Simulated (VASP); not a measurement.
# Electron bands of WSe₂ monolayer, by element

WSe₂ monolayer, a = 3.320 Å in the plane. A PBE calculation by VASP (a plane-wave cutoff of 340 eV and 9 × 9 × 1 k-points). The size of the dots shows how much of each state lies on each element, as shares of the weight projected on atoms.

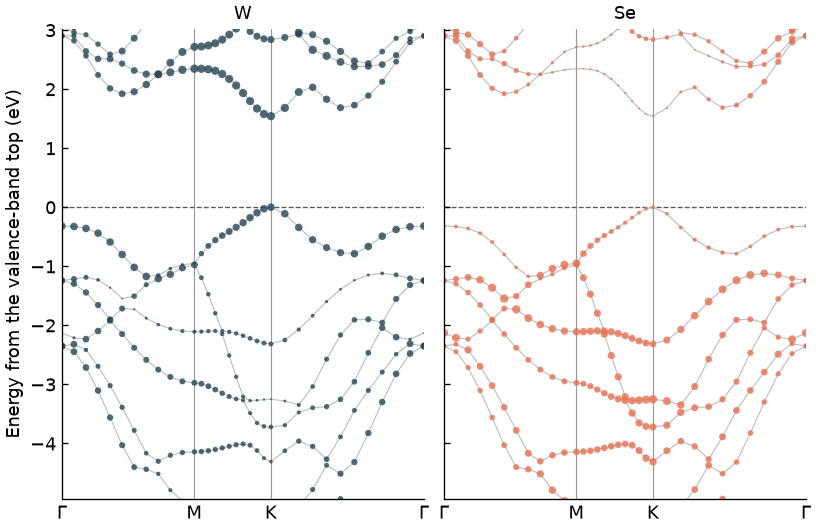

At the valence-band top, at K, 80 % of the weight lies on W and 20 % on Se. At the conduction-band bottom, at K, 95 % of the weight lies on W and 5 % on Se. Both band edges lie at K on this path. The smallest gap on the path, 1.54 eV, is a vertical one to within 0.01 eV. Gaps from PBE tend to fall short of measured ones, often by a third or more. Spin–orbit coupling is left out.

Measured cost: 13 s on 8 MPI ranks of AMD EPYC 9R45 (Zen 5), shared host (VASP, SCF and bands, PBE, WSe2, 3 atoms, k-mesh 9×9×1, cutoff 340 eV).
